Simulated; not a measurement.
# Simulated STM of Os(0001)-(√3×√3)R30°-O, hcp site

Aim: Tersoff-Hamann images and vacuum spectra of Os(0001)-(√3×√3)R30°-O, hcp site.

Method: plane-wave DFT, PBE, built-in PAW, in the first sound run; inputs show where later runs differ.

## Step 1: The structure

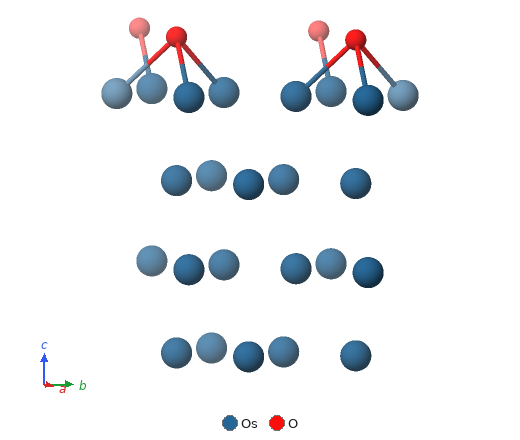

Start, viewed from the side, with the c axis up; osmium blue, oxygen red. Some periodic images of atoms are drawn too.

The cell holds 13 atoms: 12 Os and 1 O. Cell: a = 4.746 Å, b = 4.746 Å, c = 24.933 Å, α = 90.0°, β = 90.0°, γ = 60.0°. Vacuum lies along c.

## Step 2: Relaxation

The structure is relaxed first, because levels and dipoles at a surface follow the positions of the outer atoms.

File input.yaml:

```yaml
crystal:
  lattice:
    - [4.7458192127, 0.0, 0.0]
    - [2.3729096064, 4.11, 0.0]
    - [0.0, 0.0, 24.9332504132]
  atoms:
    - { symbol: Os, position: [0.0, 0.33333333, 0.3409102247] }
    - { symbol: Os, position: [0.33333333, 0.66666667, 0.3409102247] }
    - { symbol: Os, position: [0.66666667, 0.0, 0.3409102247] }
    - { symbol: Os, position: [0.0, 0.0, 0.4276710747] }
    - { symbol: Os, position: [0.33333333, 0.33333333, 0.4276710747] }
    - { symbol: Os, position: [0.66666667, 0.66666667, 0.4276710747] }
    - { symbol: Os, position: [0.0, 0.33333333, 0.5144319247] }
    - { symbol: Os, position: [0.33333333, 0.66666667, 0.5144319247] }
    - { symbol: Os, position: [0.66666667, 0.0, 0.5144319247] }
    - { symbol: Os, position: [0.0, 0.0, 0.6011927748] }
    - { symbol: Os, position: [0.33333333, 0.33333333, 0.6011927748] }
    - { symbol: Os, position: [0.66666667, 0.66666667, 0.6011927748] }
    - { symbol: O, position: [0.6666666667, 1.0, 0.6590897753] }
kpoints:
  mp_grid: { grid: [7, 7, 1] }
hamiltonian:
  xc: pbe
scf:
  occupations: { method: fermi_dirac, width: 0.1 }
  convergence: { dr2_threshold: 1.0e-08 }
efield:
  axis: 3
  dipole_correction: true
  ramp_position: 0.97
  ramp_width: 0.06
relax:
  f_tol: 0.015
  max_steps: 90
  constraints: [{ sites: [0, 1, 2, 3, 4, 5] }]
output:
  write_potential: true
  write_density: true
  volumetric_format: npy
```

Run with:

```
> dft run input.yaml --threads 4 --pin off --max-ram 12288MiB --backend cpu --events-out ev --progress --plain --runs-dir out
```

Numbers of over 12 decimals in the logs are rounded to 6 here.

The program printed:

```text
Engine: dft, x86_64-unknown-linux-gnu
Pseudopotentials: kind: paw
Pseudopotential: Os, paw, valence charge 16, recommended cutoff 420 eV (normal), Os.paw
Pseudopotential: O, paw, valence charge 6, recommended cutoff 420 eV (normal), O.paw
Functional definition: PBE
  parameter kappa = 0.804
  parameter beta = 0.066725
  exchange = pbe_x(kappa = kappa, mu = beta*pi^2/3)
  correlation = pbe_c(beta = beta)
Crystal: 13 atoms, lattice volume = 486.331 Å³
Basis set: ecut = 420 eV, 9461 PW (Γ), exchange–correlation on 64×64×360 points (8 copies of the dense FFT grid, shifted against one another)
Bands: 119, of which v1, the nominal top of the filled ones, is band 99 counted from 1 (98 counted from 0)
Symmetry: 6 space group operations
Space group: P31m (ITA 157), of the structure as read, at distance tolerance 7.9e-5 Å
k-points: 8 of 49 (time reversal used)
Non-local potential: Os, projectors of the file, l = 0: 3, l = 1: 2, l = 2: 2, l = 3: 1
Non-local potential: O, projectors of the file, l = 0: 2, l = 1: 2, l = 2: 1
PAW form: soft (Blöchl's): semilocal exchange-correlation on the pseudo side does not see the compensation charge
PAW one-centre angular grid: Os, 590 points (default); XC on 64 Gauss nodes
PAW one-centre angular grid: O, 110 points (default); XC on 64 Gauss nodes
Initial density: superposition of atomic densities (neutral atoms: chi_scale 0, normalization atom), corrected by the library's trained network
Initial wavefunctions: pseudopotential atomic-orbital guess
Functional: x = pbe(κ = 0.804, μ = 0.219515), c = pbe(β = 0.066725)
SCF iter   1: F=—  HF=-137174.638527 eV  |F-HF|=—  |Δ(HF+E_count)|=         —  Δρ=6.67e-3  dr2=5.37e-1  ethr=1.77e-3  p=-0.047 e·Å  D=-1.75e-2 V/Å  ΔV_dip=0.44 eV  dr2_dipole=4.63e-2  V_vac-E_F(+/−)=5.82/5.38 eV  ⟨swp⟩=9.8  Hψ=4626  notcnv=0
efield: sawtooth ramp at fractional position 0.9700 (set: `efield.ramp_position`, or a place that a band, a saddle search or an elastic batch's reference lends), width 0.0600; the density the first Hamiltonian is built on has a dipole p = -0.047 e·Å; the dipole correction subtracts the counter field D = -1.75e-2 V/Å, which shifts the + side's vacuum level by +0.44 eV against the − side's; the planar-averaged density in the ramp window peaks in size at 6.8e-5 e/Å³
preconditioner: auto → LDOS  [metal: Δε(μ)=0.048 eV  Ē_g=5.780 eV  σ=0.100 eV  W_gap=0.12  n_scr=108 (ndim 8)  ℏωp=17.0 eV  f_vac=0.577  D(μ)=9.64/eV (n_scr^D=68)  β→1.0]
SCF iter   2: F=—  HF=-137174.671387 eV  |F-HF|=—  |Δ(HF+E_count)|=   3.29e-2  Δρ=2.56e-3  dr2=1.06e-1  ethr=2.71e-4  p=-0.072 e·Å  D=-2.67e-2 V/Å  ΔV_dip=0.67 eV  dr2_dipole=5.05e-5  V_vac-E_F(+/−)=6.00/5.33 eV  ⟨swp⟩=2.4  Hψ=1719  notcnv=0
SCF iter   3: F=—  HF=-137174.658664 eV  |F-HF|=—  |Δ(HF+E_count)|=   1.27e-2  Δρ=1.25e-3  dr2=2.59e-2  ethr=5.37e-5  p=-0.062 e·Å  D=-2.32e-2 V/Å  ΔV_dip=0.58 eV  dr2_dipole=2.46e-4  V_vac-E_F(+/−)=5.98/5.40 eV  ⟨swp⟩=2.5  Hψ=1596  notcnv=0
SCF iter   4: F=—  HF=-137174.652917 eV  |F-HF|=—  |Δ(HF+E_count)|=   5.75e-3  Δρ=2.59e-4  dr2=5.10e-4  ethr=1.31e-5  p=-0.064 e·Å  D=-2.40e-2 V/Å  ΔV_dip=0.60 eV  dr2_dipole=1.19e-5  V_vac-E_F(+/−)=5.98/5.38 eV  ⟨swp⟩=3.2  Hψ=1753  notcnv=0
SCF iter   5: F=—  HF=-137174.652891 eV  |F-HF|=—  |Δ(HF+E_count)|=   2.59e-5  Δρ=8.00e-5  dr2=3.31e-5  ethr=2.58e-7  p=-0.065 e·Å  D=-2.44e-2 V/Å  ΔV_dip=0.61 eV  dr2_dipole=1.45e-6  V_vac-E_F(+/−)=5.98/5.38 eV  ⟨swp⟩=2.2  Hψ=1718  notcnv=0
SCF iter   6: F=—  HF=-137174.652940 eV  |F-HF|=—  |Δ(HF+E_count)|=   4.88e-5  Δρ=2.59e-5  dr2=5.90e-6  ethr=1.67e-8  p=-0.066 e·Å  D=-2.44e-2 V/Å  ΔV_dip=0.61 eV  dr2_dipole=1.80e-8  V_vac-E_F(+/−)=5.98/5.38 eV  ⟨swp⟩=3.0  Hψ=1773  notcnv=0
SCF iter   7: F=—  HF=-137174.653486 eV  |F-HF|=—  |Δ(HF+E_count)|=   5.46e-4  Δρ=8.26e-6  dr2=6.04e-7  ethr=2.98e-9  p=-0.066 e·Å  D=-2.45e-2 V/Å  ΔV_dip=0.61 eV  dr2_dipole=1.51e-9  V_vac-E_F(+/−)=5.98/5.38 eV  ⟨swp⟩=2.2  Hψ=1458  notcnv=0
SCF iter   8: F=—  HF=-137174.653487 eV  |F-HF|=—  |Δ(HF+E_count)|=   7.07e-7  Δρ=3.28e-6  dr2=6.67e-8  ethr=3.05e-10  p=-0.066 e·Å  D=-2.45e-2 V/Å  ΔV_dip=0.61 eV  dr2_dipole=1.09e-10  V_vac-E_F(+/−)=5.98/5.37 eV  ⟨swp⟩=3.8  Hψ=1881  notcnv=0
SCF iter   9: F=—  HF=-137174.653487 eV  |F-HF|=—  |Δ(HF+E_count)|=   1.89e-7  Δρ=1.06e-6  dr2=1.02e-8  ethr=5.05e-12  p=-0.066 e·Å  D=-2.45e-2 V/Å  ΔV_dip=0.61 eV  dr2_dipole=7.13e-10  V_vac-E_F(+/−)=5.98/5.37 eV  ⟨swp⟩=11.9  Hψ=7287  notcnv=0
SCF iter  10: F=-137174.653487 eV  HF=-137174.653487 eV  |F-HF|=4.71e-9  |Δ(HF+E_count)|=   1.64e-8  Δρ=3.13e-7  dr2=6.04e-10  ethr=5.05e-12  p=-0.066 e·Å  D=-2.45e-2 V/Å  ΔV_dip=0.61 eV  dr2_dipole=1.10e-10  V_vac-E_F(+/−)=5.98/5.37 eV  ⟨swp⟩=10.6  Hψ=6478  notcnv=0
SCF 1 converged in 10 iterations: F = -137174.653487 eV  dr2 = 6.04e-10
  greatest PAW one-centre occupation: 1.000 electrons in one spin orbital (limit 2), on the Os atom at site 7 (counted from 0), in its partial waves of l = 0
relax step   1: F+E_penalty+E_count = -137174.65348720 eV  Δ(F+E_penalty+E_count) = +0.000e0 eV  max|allowed force component| = 1.660e0 eV/Å  Δτ_max = 0.0000 Å  (10 SCF iters, accepted)
Initial density: handed on by an earlier stage of this run
Initial wavefunctions: those handed on with the density
iter 1 solved again at ethr=1.52e-4 eV; its pass at ethr=3.10e-3 eV (dr2=3.00e-1 eV) is discarded
SCF iter   1: F=—  HF=-137174.775729 eV  |F-HF|=—  |Δ(HF+E_count)|=         —  Δρ=7.06e-3  dr2=2.73e-1  ethr=1.52e-4  p=-0.066 e·Å  D=-2.45e-2 V/Å  ΔV_dip=0.61 eV  dr2_dipole=6.22e-2  V_vac-E_F(+/−)=5.96/5.35 eV  ⟨swp⟩=2.0  Hψ=3471  notcnv=0
efield: sawtooth ramp at fractional position 0.9700 (set: `efield.ramp_position`, or a place that a band, a saddle search or an elastic batch's reference lends), width 0.0600; the density the first Hamiltonian is built on has a dipole p = -0.066 e·Å; the dipole correction subtracts the counter field D = -2.45e-2 V/Å, which shifts the + side's vacuum level by +0.61 eV against the − side's; the planar-averaged density in the ramp window peaks in size at 1.5e-6 e/Å³
preconditioner: auto → LDOS  [metal: Δε(μ)=0.085 eV  Ē_g=5.886 eV  σ=0.100 eV  W_gap=0.21  n_scr=108 (ndim 8)  ℏωp=17.0 eV  f_vac=0.581  D(μ)=9.96/eV (n_scr^D=68)  β→1.0]
SCF iter   2: F=—  HF=-137174.772503 eV  |F-HF|=—  |Δ(HF+E_count)|=   3.23e-3  Δρ=4.76e-3  dr2=1.30e-1  ethr=1.38e-4  p=-0.028 e·Å  D=-1.03e-2 V/Å  ΔV_dip=0.26 eV  dr2_dipole=6.62e-4  V_vac-E_F(+/−)=5.61/5.36 eV  ⟨swp⟩=3.2  Hψ=2021  notcnv=0
[...]
SCF iter   8: F=—  HF=-137174.798387 eV  |F-HF|=—  |Δ(HF+E_count)|=   2.15e-7  Δρ=1.48e-6  dr2=2.24e-8  ethr=5.68e-11  p=-0.034 e·Å  D=-1.28e-2 V/Å  ΔV_dip=0.32 eV  dr2_dipole=4.84e-9  V_vac-E_F(+/−)=5.69/5.37 eV  ⟨swp⟩=2.6  Hψ=1595  notcnv=0
SCF iter   9: F=-137174.798387 eV  HF=-137174.798387 eV  |F-HF|=5.62e-9  |Δ(HF+E_count)|=   4.43e-8  Δρ=5.03e-7  dr2=2.26e-9  ethr=5.05e-12  p=-0.034 e·Å  D=-1.28e-2 V/Å  ΔV_dip=0.32 eV  dr2_dipole=3.36e-10  V_vac-E_F(+/−)=5.69/5.37 eV  ⟨swp⟩=11.0  Hψ=6715  notcnv=0
SCF 3 converged in 9 iterations: F = -137174.798387 eV  dr2 = 2.26e-9
relax step   3: F+E_penalty+E_count = -137174.79838702 eV  Δ(F+E_penalty+E_count) = -5.635e-2 eV  max|allowed force component| = 1.697e-1 eV/Å  Δτ_max = 0.0413 Å  (9 SCF iters, accepted)
[...]
relax step   4: F+E_penalty+E_count = -137174.80161900 eV  Δ(F+E_penalty+E_count) = -3.232e-3 eV  max|allowed force component| = 5.941e-2 eV/Å  Δτ_max = 0.0130 Å  (8 SCF iters, accepted)
SCF iter   1: F=—  HF=-137174.801396 eV  |F-HF|=—  |Δ(HF+E_count)|=         —  Δρ=2.03e-4  dr2=1.89e-4  ethr=2.29e-6  p=-0.031 e·Å  D=-1.14e-2 V/Å  ΔV_dip=0.28 eV  dr2_dipole=2.26e-6  V_vac-E_F(+/−)=5.65/5.37 eV  ⟨swp⟩=2.2  Hψ=1580  notcnv=0
efield: sawtooth ramp at fractional position 0.9700 (set: `efield.ramp_position`, or a place that a band, a saddle search or an elastic batch's reference lends), width 0.0600; the density the first Hamiltonian is built on has a dipole p = -0.031 e·Å; the dipole correction subtracts the counter field D = -1.14e-2 V/Å, which shifts the + side's vacuum level by +0.28 eV against the − side's; the planar-averaged density in the ramp window peaks in size at 2.1e-6 e/Å³
preconditioner: auto → LDOS  [metal: Δε(μ)=0.016 eV  Ē_g=5.854 eV  σ=0.100 eV  W_gap=0.04  n_scr=108 (ndim 8)  ℏωp=17.0 eV  f_vac=0.579  D(μ)=9.96/eV (n_scr^D=68)  β→1.0]
SCF iter   2: F=—  HF=-137174.801379 eV  |F-HF|=—  |Δ(HF+E_count)|=   1.70e-5  Δρ=1.27e-4  dr2=2.04e-4  ethr=9.54e-8  p=-0.030 e·Å  D=-1.12e-2 V/Å  ΔV_dip=0.28 eV  dr2_dipole=4.58e-6  V_vac-E_F(+/−)=5.65/5.37 eV  ⟨swp⟩=3.0  Hψ=2106  notcnv=0
SCF iter   3: F=—  HF=-137174.801337 eV  |F-HF|=—  |Δ(HF+E_count)|=   4.20e-5  Δρ=3.57e-5  dr2=1.45e-5  ethr=9.54e-8  p=-0.030 e·Å  D=-1.11e-2 V/Å  ΔV_dip=0.28 eV  dr2_dipole=3.53e-8  V_vac-E_F(+/−)=5.65/5.37 eV  ⟨swp⟩=2.0  Hψ=1475  notcnv=0
SCF iter   4: F=—  HF=-137174.801830 eV  |F-HF|=—  |Δ(HF+E_count)|=   4.93e-4  Δρ=9.24e-6  dr2=6.56e-7  ethr=7.33e-9  p=-0.030 e·Å  D=-1.11e-2 V/Å  ΔV_dip=0.28 eV  dr2_dipole=1.34e-9  V_vac-E_F(+/−)=5.65/5.37 eV  ⟨swp⟩=3.0  Hψ=1961  notcnv=0
SCF iter   5: F=—  HF=-137174.801830 eV  |F-HF|=—  |Δ(HF+E_count)|=   3.65e-7  Δρ=3.02e-6  dr2=8.78e-8  ethr=3.31e-10  p=-0.030 e·Å  D=-1.11e-2 V/Å  ΔV_dip=0.28 eV  dr2_dipole=8.32e-10  V_vac-E_F(+/−)=5.65/5.37 eV  ⟨swp⟩=2.8  Hψ=1691  notcnv=0
SCF iter   6: F=-137174.801830 eV  HF=-137174.801830 eV  |F-HF|=3.90e-8  |Δ(HF+E_count)|=   6.76e-8  Δρ=1.01e-6  dr2=7.44e-9  ethr=5.05e-12  p=-0.030 e·Å  D=-1.11e-2 V/Å  ΔV_dip=0.28 eV  dr2_dipole=1.48e-9  V_vac-E_F(+/−)=5.65/5.37 eV  ⟨swp⟩=8.9  Hψ=7617  notcnv=0
SCF 5 converged in 6 iterations: F = -137174.801830 eV  dr2 = 7.44e-9
relax step   5: F+E_penalty+E_count = -137174.80183007 eV  Δ(F+E_penalty+E_count) = -2.111e-4 eV  max|allowed force component| = 9.079e-3 eV/Å  Δτ_max = 0.0033 Å  (6 SCF iters, accepted)
NSCF: frozen V_eff on 8 k-points
the band table was solved once a step of the walk had ended and its energy, with any forces and stress, was formed, with the checks that follow a solve (4305 applications of the Hamiltonian). They found nothing against the state; the energy, forces and stress were not computed again (output.eigenvalues in the input reference)
WARN: The input density's exchange-correlation potential varies sharply where the density is thin. Do not read a vacuum level from v_tot or v_xc, or from such a field of the output density. On a cell that repeats whose density bears no net charge and no dipole along the vacuum's axis use v_es (v_loc + v_h of the components); under efield.dipole_correction with no amplitude use v_es + v_field, which holds any external [...]
SCF converged after 6 iterations
Free energy (F): -137174.801830 eV
Harris-Foulkes:  -137174.801830 eV  (|F-HF|=3.90e-8)
Internal energy: -137174.465405 eV  (E = F + TS)
E sigma→0 (E₀):  -137174.633618 eV
Entropy (-TS):   -0.336425 eV (-25.879 meV/atom)
Fermi energy:    5.627057 eV
Dipole field:    D = -0.011164 V/Å  (p = -0.030004 e·Å, saw-weighted, corrected)
Work function:   Φ+ = 5.6478 eV   Φ− = 5.3695 eV
Levels:          The Fermi level and band energies are counted from a zero that moves with the ramp; work functions are not
--- Per-component energies (eV) ---
  E_band       = -4689.957961
  E_kinetic    = 6902.049240
  E_local      = -327166.753915  (includes V_loc(G=0)·N_el)
  E_nonlocal   = 23.909963
  E_hartree    = 160793.671238
  E_xc         = -3264.095966
  E_vxc        = -3488.871011  (∫ρ·V_xc dr)
  E_paw        = -108297.130665  (= ΣΔE_a)
  E_vpaw       = -2546.354377  (= ΣTr[D̂ρ^β])
  E_aug_tail   = 0.001365  (compensation charges beyond the density's cutoff)
  E_efield     = 0.000167  (sawtooth field / dipole correction)
  E_vefield    = -1.288253  (∫n·V_field dr)
  E_ewald      = 133833.883168
  E_smearing   = -0.336425  (= −TS)
  E_closure    = -0.000000  (closes the sum)
  Σ components = -137174.801830   (vs F -137174.801830, Δ=0.00e0)
--- Forces (eV/Å), atoms counted from 1 ---
  atom   1  Os     0.00000000    -0.00000000     0.74850550
  atom   2  Os     0.00000000     0.00000000     0.74850550
  atom   3  Os     0.00000000    -0.00000000     0.49490720
  atom   4  Os     0.05226993    -0.00000000    -0.66401184
  atom   5  Os    -0.02613497     0.04526709    -0.66401184
  atom   6  Os    -0.02613497    -0.04526709    -0.66401184
  atom   7  Os    -0.00000000     0.00000000     0.00160096
  atom   8  Os    -0.00000000     0.00000000     0.00160096
  atom   9  Os     0.00000000     0.00000000     0.00907876
  atom  10  Os     0.00235917    -0.00000000    -0.00293758
  atom  11  Os    -0.00117958     0.00204310    -0.00293758
  atom  12  Os    -0.00117958    -0.00204310    -0.00293758
  atom  13  O      0.00000000     0.00000000    -0.00332513
  max |Σ_I F_I| component: 2.55e-5 eV/Å
--- Band table (eV; the first three rows and the last of 8) ---
  k-point 0: bands = [... 95 lower, 4.7508, 5.1785, 5.1983, 5.1983, 5.9180, 6.0053, 6.0053, 6.4544, ... 16 higher]
  k-point 1: bands = [... 95 lower, 4.6725, 5.0178, 5.1341, 5.2462, 5.2941, 5.9581, 6.1660, 6.2663, ... 16 higher]
  k-point 2: bands = [... 95 lower, 4.9035, 4.9860, 5.1038, 5.2523, 5.5477, 5.7256, 5.9241, 6.1966, ... 16 higher]
  k-point 7: bands = [... 95 lower, 5.4317, 5.5536, 5.5764, 5.8781, 5.9198, 6.1324, 6.1557, 6.1794, ... 16 higher]
--- Relaxed structure (5 steps of the walk, 5 accepted, 0 SCFs on fresh bases) ---
  F+E_penalty+E_count = -137174.80183007 eV   max|allowed force component| = 9.079e-3 eV/Å
  atoms:
    - { symbol: Os, position: [-5.551115123125783e-17, 0.333333, 0.3409102247] }
    - { symbol: Os, position: [0.333333, 0.666667, 0.3409102247] }
    - { symbol: Os, position: [0.666667, 0.0, 0.3409102247] }
    - { symbol: Os, position: [-1.6666667277056908e-9, 0.0, 0.427671] }
    - { symbol: Os, position: [0.333333, 0.333333, 0.427671] }
    - { symbol: Os, position: [0.666667, 0.666667, 0.427671] }
    - { symbol: Os, position: [-5.551115123125783e-17, 0.333333, 0.515818] }
    - { symbol: Os, position: [0.333333, 0.666667, 0.515818] }
    - { symbol: Os, position: [0.666667, 0.0, 0.513154] }
    - { symbol: Os, position: [-0.000870196, 0, 0.600827] }
    - { symbol: Os, position: [0.334204, 0.332463, 0.600827] }
    - { symbol: Os, position: [0.666667, 0.667537, 0.600827] }
    - { symbol: O, position: [0.666667, 1.0, 0.653709] }
```

Wall time 38 s (4 threads of AMD EPYC 9R14 (Zen 4), shared host); peak memory 1.5 GiB.

This run has no spin polarisation, although Os can carry a moment.

Relaxation path:

```csv
step,energy less that of the first step (eV),largest force component (eV/Å)
1,0.0000,1.6600
2,-0.0885,0.8066
3,-0.1449,0.1697
4,-0.1481,0.0594
5,-0.1483,0.0091
```

Forces are held to the 6 operations that the run works with; a distortion that breaks them can't arise in this run.

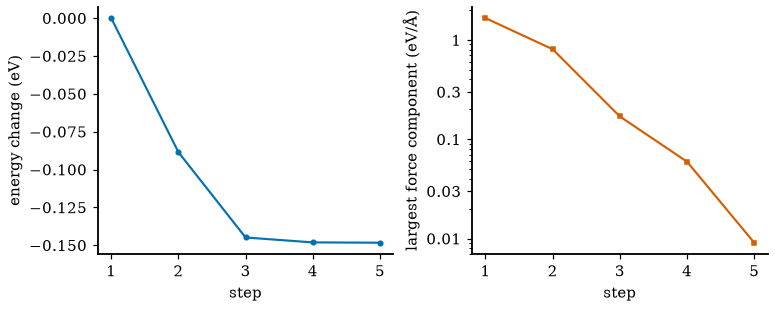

Energy and largest force along the relaxation.

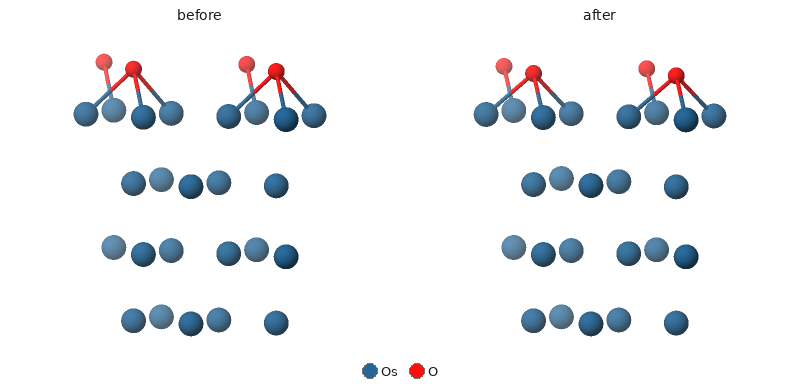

Before and after, at one scale.

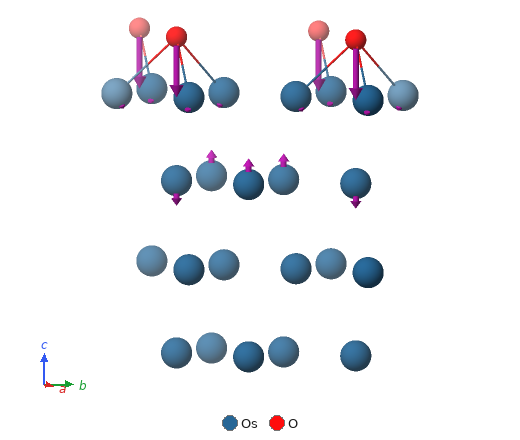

Displacements in the relaxation, exaggerated; the longest in the cell stands for 0.13 Å. Some periodic images of atoms are drawn too.

The atoms that moved most (Å):

```csv
atom,dx,dy,dz,length
O13,0.000,0.000,-0.134,0.134
Os7,0.000,0.000,0.035,0.035
Os8,0.000,0.000,0.035,0.035
Os9,0.000,0.000,-0.032,0.032
Os11,0.002,-0.004,-0.009,0.010
Os10,-0.004,0.000,-0.009,0.010
Os12,0.002,0.004,-0.009,0.010
```

This step gave:

* energy at zero smearing: -137174.6336 eV
* work function, upper face: 5.648 eV
* work function, lower face: 5.369 eV
* dipole along the normal: -0.03000 e·Å
* step between the vacuum levels: 0.2783 eV

The relaxation took 5 steps and lowered the energy by 0.15 eV; the largest force on the free atoms ends at 0.0091 eV/Å.

The work function of the upper face is 5.65 eV.

(Part 1 of 3 ends here.)

[Logs are printed without paths, hosts, clocks, repeated set-up lines and the standing remarks that a program may print on its own settings, such as how far it seeks lower states.]

[Hosts, paths, dates, database ids (printed as entryN), source tags and the programs' standing remarks are cut or masked in the printed files.]
